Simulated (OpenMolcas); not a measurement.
**Property calculation of AlPH6 (part 2 of 2)**

AlPH6; M06-2X/ANO-S-VDZ, RKS, C-PCM solvent ethylether (OpenMolcas 26.06). The atoms were displaced at random from an optimised geometry.

Geometry of the input (Å):
```
Al -0.4609  0.1976  -1.2773
P  0.3983  -0.1633  0.8682
H  0.4791  -0.8313  -2.1437
H  -1.9925  -0.2493  -1.0859
H  -0.1813  1.7193  -1.3904
H  0.8171  0.9031  1.7084
H  1.4300  -0.9488  1.3457
H  -0.4865  -0.5975  2.0004
```

**Log, continued**
```
      All orbitals with orbital energies smaller than  E(LUMO)+0.5 are printed

++    Molecular orbitals:
      -------------------

      Title: RKS-DFT orbitals

      Molecular orbitals for symmetry species 1: a

          Orbital            1         2         3         4         5         6         7         8         9        10
          Energy          -78.0966  -56.7935   -6.9132   -5.0254   -5.0249   -5.0241   -4.3232   -2.8251   -2.8218   -2.8215
          Occ. No.          2.0000    2.0000    2.0000    2.0000    2.0000    2.0000    2.0000    2.0000    2.0000    2.0000

          Orbital           11        12        13        14        15        16        17        18        19        20
          Energy           -0.7865   -0.4975   -0.4803   -0.4625   -0.3601   -0.2980   -0.2773    0.0051    0.0266    0.0400
          Occ. No.          2.0000    2.0000    2.0000    2.0000    2.0000    2.0000    2.0000    0.0000    0.0000    0.0000

          Orbital           21        22        23        24        25        26        27        28        29        30
          Energy            0.0543    0.0559    0.0852    0.0996    0.1519    0.1572    0.1716    0.2142    0.2215    0.2239
          Occ. No.          0.0000    0.0000    0.0000    0.0000    0.0000    0.0000    0.0000    0.0000    0.0000    0.0000

          Orbital           31
          Energy            0.3435
          Occ. No.          0.0000

--

++    Molecular charges:
      ------------------

      Mulliken charges per centre and basis function type
      ---------------------------------------------------

                AL1     P2      H3      H4      H5      H6      H7      H8
      1s       2.0000  2.0000  1.0082  0.9414  1.1515  0.9393  0.9259  0.9425
      2s       1.9907  1.9941 -0.0114 -0.0129 -0.0252 -0.0274 -0.0304 -0.0267
      2px      2.0007  2.0000  0.0000  0.0000  0.0000  0.0000  0.0000  0.0000
      2pz      2.0008  2.0000  0.0000  0.0000  0.0000  0.0000  0.0000  0.0000
      2py      2.0008  2.0000  0.0000  0.0000  0.0000  0.0000  0.0000  0.0000
      3s       1.2643  1.6513  0.0000  0.0000  0.0000  0.0000  0.0000  0.0000
      3px      0.7673  0.9976  0.0000  0.0000  0.0000  0.0000  0.0000  0.0000
      3pz      0.3147  1.3457  0.0000  0.0000  0.0000  0.0000  0.0000  0.0000
      3py      0.7058  0.9607  0.0000  0.0000  0.0000  0.0000  0.0000  0.0000
      4s       0.0179 -0.0239  0.0000  0.0000  0.0000  0.0000  0.0000  0.0000
      4px      0.0716  0.0154  0.0000  0.0000  0.0000  0.0000  0.0000  0.0000
      4pz      0.0708 -0.0104  0.0000  0.0000  0.0000  0.0000  0.0000  0.0000
      4py      0.0727  0.0167  0.0000  0.0000  0.0000  0.0000  0.0000  0.0000
      Total   13.2781 14.9473  0.9968  0.9284  1.1263  0.9118  0.8955  0.9158

      N-E     -0.2781  0.0527  0.0032  0.0716 -0.1263  0.0882  0.1045  0.0842

      Total electronic charge=   34.000000

      Total            charge=   -0.000000
--

++    Static properties:
      ------------------

      LoProp Charges per center

                   AL1      P2       H3       H4       H5       H6       H7       H8
      Nuclear     13.0000  15.0000   1.0000   1.0000   1.0000   1.0000   1.0000   1.0000
      Electronic -13.2022 -14.8298  -1.0168  -0.9787  -1.1347  -0.9469  -0.9469  -0.9441

      Total       -0.2022   0.1702  -0.0168   0.0213  -0.1347   0.0531   0.0531   0.0559
--

++    Natural Bond Order analysis
      ---------------------------
      Based on LoProp computed density
      -------------------------------------------------------------------------------------
      Atom A       Atom B       Bond Order
      -------------------------------------------------------------------------------------
      NBO located      1.014 non-bonded electrons on atom AL1
      NBO located      1.000 non-bonded electrons on atom AL1
      NBO located      0.997 non-bonded electrons on atom AL1
      NBO located      0.996 non-bonded electrons on atom AL1
      NBO located      0.995 non-bonded electrons on atom AL1
      NBO located      1.003 non-bonded electrons on atom P2
      NBO located      1.001 non-bonded electrons on atom P2
      NBO located      1.000 non-bonded electrons on atom P2
      NBO located      0.999 non-bonded electrons on atom P2
      NBO located      0.999 non-bonded electrons on atom P2
      The remaining    8.981 electrons are to be considered as diffuse
--

++    Molecular properties:
      ---------------------

      Charge (e):
                      =   -0.0000
      Dipole Moment (debye):
      Origin of the operator (angstrom)=   -0.0005    0.0042   -0.1115
                   X=  1.4357E+00               Y= -1.3274E+00               Z=  4.7068E+00           Total=  5.0968E+00
      Quadrupole Moment (debye*angstrom):
      Origin of the operator (angstrom)=   -0.0005    0.0042   -0.1115
                  XX= -3.2180E+01              XY= -5.4407E-02              XZ=  1.2871E+00              YY= -3.4535E+01
                  YZ=  3.8343E-01              ZZ= -3.1671E+01
      In traceless form (debye*angstrom)
                  XX=  9.2249E-01              XY= -8.1611E-02              XZ=  1.9307E+00              YY= -2.6089E+00
                  YZ=  5.7515E-01              ZZ=  1.6864E+00
--

--- Stop Module: scf /rc=_RC_ALL_IS_WELL_ ---
--- Module scf spent 4 seconds ---

--- Start Module: localisation ---

                                           &LOCALISATION

                       available to each process: 1.9 GB of memory, 1 thread

 Header from vector file:

* RKS-DFT orbitals / M062X

 Pipek-Mezey localisation
 Convergence threshold:   1.0000E-06 (functional)
 Convergence threshold:   1.0000E-02 (gradient)
 Screening threshold  :   1.0000E-10 (orbital rotations)
 Frozen orbitals      :      0
 Orbitals to localise :     17

 CPU  time for localisation procedure:      0.00 seconds

++    Molecular orbitals:
      -------------------

      Title: Final localised MO's

      Molecular orbitals for symmetry species 1: a

      Basis set list:
        1 AL1    1s                 11 AL1    2pz                21 P2     2py                31 H5     1s
        2 AL1    2s                 12 AL1    3pz                22 P2     3py                32 H5     2s
        3 AL1    3s                 13 AL1    4pz                23 P2     4py                33 H6     1s
        4 AL1    4s                 14 P2     1s                 24 P2     2pz                34 H6     2s
        5 AL1    2px                15 P2     2s                 25 P2     3pz                35 H7     1s
        6 AL1    3px                16 P2     3s                 26 P2     4pz                36 H7     2s
        7 AL1    4px                17 P2     4s                 27 H3     1s                 37 H8     1s
        8 AL1    2py                18 P2     2px                28 H3     2s                 38 H8     2s
        9 AL1    3py                19 P2     3px                29 H4     1s
       10 AL1    4py                20 P2     4px                30 H4     2s

  Index Energy  Occupation Coefficients ...

    1    0.0000    2.0000         14 P2     1s     (-0.986),

    2    0.0000    2.0000          1 AL1    1s     ( 0.992),

    3    0.0000    2.0000         15 P2     2s     (-0.986),

    4    0.0000    2.0000         18 P2     2px    (-0.770),    21 P2     2py    ( 0.566),

    5    0.0000    2.0000         18 P2     2px    (-0.520),    24 P2     2pz    ( 0.787),

    6    0.0000    2.0000         21 P2     2py    (-0.758),    24 P2     2pz    (-0.538),

    7    0.0000    2.0000          2 AL1    2s     (-0.960),

    8    0.0000    2.0000         11 AL1    2pz    ( 0.901),

    9    0.0000    2.0000          5 AL1    2px    ( 0.916),

   10    0.0000    2.0000          8 AL1    2py    (-0.963),

   11    0.0000    2.0000         16 P2     3s     ( 0.781),    25 P2     3pz    (-0.485),

   12    0.0000    2.0000         19 P2     3px    (-0.396),    22 P2     3py    ( 0.303),    35 H7     1s     (-0.551),

   13    0.0000    2.0000         22 P2     3py    ( 0.401),    25 P2     3pz    ( 0.309),    33 H6     1s     ( 0.560),

   14    0.0000    2.0000         19 P2     3px    ( 0.307),    25 P2     3pz    (-0.419),    37 H8     1s     (-0.558),

   15    0.0000    2.0000          3 AL1    3s     (-0.409),    27 H3     1s     (-0.556),

   16    0.0000    2.0000          9 AL1    3py    (-0.333),    31 H5     1s     (-0.626),

   17    0.0000    2.0000          3 AL1    3s     ( 0.448),     6 AL1    3px    (-0.366),    29 H4     1s     ( 0.520),

   18    0.0051    0.0000         12 AL1    3pz    ( 0.822),    16 P2     3s     (-1.044),

   19    0.0266    0.0000         19 P2     3px    ( 0.943),    22 P2     3py    ( 0.777),    33 H6     1s     (-0.949),    37 H8     1s     ( 1.300),

   20    0.0400    0.0000         19 P2     3px    (-0.656),    22 P2     3py    ( 0.902),    33 H6     1s     (-0.936),    35 H7     1s     ( 1.195),

   21    0.0543    0.0000          6 AL1    3px    (-0.466),     9 AL1    3py    (-0.914),    10 AL1    4py    (-0.831),    22 P2     3py    ( 0.730),
                                  31 H5     1s     ( 0.457),    33 H6     1s     (-0.619),

   22    0.0559    0.0000          6 AL1    3px    (-0.905),     7 AL1    4px    (-0.803),    25 P2     3pz    (-0.485),    27 H3     1s     ( 0.467),

   23    0.0852    0.0000          3 AL1    3s     (-1.152),    12 AL1    3pz    (-0.749),    16 P2     3s     (-0.897),    19 P2     3px    (-0.710),
                                  25 P2     3pz    (-1.070),    26 P2     4pz    (-0.606),    33 H6     1s     ( 0.693),    35 H7     1s     ( 1.207),
                                  36 H7     2s     ( 0.743),

   24    0.0996    0.0000          3 AL1    3s     (-1.831),    26 P2     4pz    (-1.018),

   25    0.1519    0.0000          9 AL1    3py    (-0.986),    20 P2     4px    (-0.585),    23 P2     4py    ( 1.088),

   26    0.1572    0.0000          6 AL1    3px    (-0.901),     9 AL1    3py    (-0.581),    20 P2     4px    ( 1.155),    23 P2     4py    ( 0.694),

   27    0.1716    0.0000          3 AL1    3s     (-0.378),     4 AL1    4s     (-0.381),     7 AL1    4px    (-0.410),    12 AL1    3pz    ( 0.681),
                                  13 AL1    4pz    (-0.684),    19 P2     3px    ( 0.396),    25 P2     3pz    ( 0.395),    31 H5     1s     ( 0.417),

   28    0.2142    0.0000         12 AL1    3pz    ( 0.811),    16 P2     3s     ( 0.979),    25 P2     3pz    ( 1.312),    26 P2     4pz    ( 1.507),
                                  27 H3     1s     ( 1.043),    33 H6     1s     (-0.822),    35 H7     1s     (-1.188),

   29    0.2215    0.0000          6 AL1    3px    ( 1.619),    29 H4     1s     ( 1.440),    30 H4     2s     ( 0.878),

   30    0.2239    0.0000          9 AL1    3py    (-1.646),    31 H5     1s     ( 1.439),    32 H5     2s     ( 0.863),

   31    0.3435    0.0000          3 AL1    3s     (-3.384),     4 AL1    4s     (-1.959),    25 P2     3pz    (-1.713),

   32    0.5949    0.0000          3 AL1    3s     (-1.722),     4 AL1    4s     (-1.566),    16 P2     3s     (-1.483),    17 P2     4s     (-1.639),
                                  25 P2     3pz    (-1.112),    26 P2     4pz    (-1.283),    33 H6     1s     ( 0.965),    34 H6     2s     ( 0.887),
                                  35 H7     1s     ( 0.882),    37 H8     1s     ( 1.068),    38 H8     2s     ( 1.091),

   33    0.7188    0.0000          3 AL1    3s     (-2.092),     4 AL1    4s     (-1.280),    16 P2     3s     ( 1.613),    17 P2     4s     ( 1.444),

   34    0.8209    0.0000          3 AL1    3s     ( 0.992),    32 H5     2s     (-1.008),    34 H6     2s     (-1.331),    37 H8     1s     ( 1.244),
                                  38 H8     2s     ( 1.755),

   35    0.8470    0.0000          9 AL1    3py    (-0.977),    28 H3     2s     (-1.366),    32 H5     2s     ( 1.543),

   36    0.8713    0.0000          6 AL1    3px    (-0.965),    20 P2     4px    ( 0.807),    28 H3     2s     ( 0.975),    30 H4     2s     (-1.505),
                                  36 H7     2s     (-0.842),    38 H8     2s     ( 0.765),

   37    0.8919    0.0000          3 AL1    3s     (-1.753),     4 AL1    4s     (-1.108),    16 P2     3s     ( 1.232),    23 P2     4py    ( 1.023),
                                  28 H3     2s     ( 1.041),    33 H6     1s     (-1.511),    34 H6     2s     (-1.819),    36 H7     2s     ( 1.291),

   38    0.9296    0.0000          3 AL1    3s     (-1.881),     4 AL1    4s     (-1.240),    16 P2     3s     ( 1.860),    17 P2     4s     ( 1.368),
                                  30 H4     2s     ( 1.536),    35 H7     1s     (-1.820),    36 H7     2s     (-2.054),

--

--- Stop Module: localisation /rc=_RC_ALL_IS_WELL_ ---

.##################.
.# Happy landing! #.
.##################.

    Timing: Wall=6.29 User=5.51 System=0.78
```

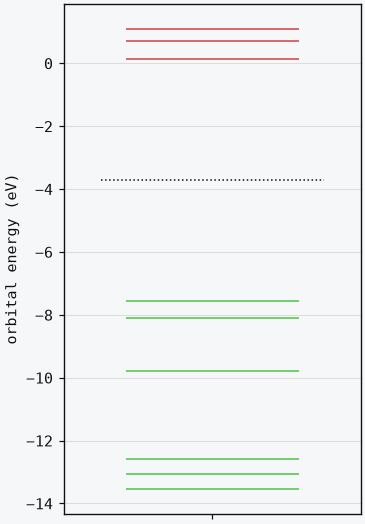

**Figure 1.** Orbital energies near the frontier; the dotted line parts filled from empty levels, and levels within 0.02 eV of each other stand side by side. Highest filled −7.54 eV, lowest empty 0.14 eV, 7.68 eV apart.

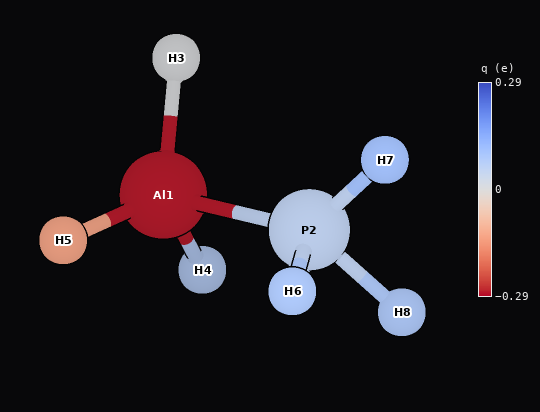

**Figure 2.** Mulliken charges, as the colour of each atom (ball-and-stick view, seen at a tilt; atoms are numbered from 1 in the order of the input). By element: Al −0.28, P +0.05 and H −0.13 to +0.10 e.

**Results in brief**

| quantity | value |
| --- | --- |
| outcome | converged |
| total energy | −587.305519 hartree |
| basis functions | 38 |
| HOMO | −7.54 eV |
| LUMO | 0.14 eV |
| dipole moment | 5.10 debye |
| wall time | 6.6 s |
| peak memory | 0.24 GiB |

Hardware used: one thread of Arm Neoverse V1. The host was shared with other jobs.
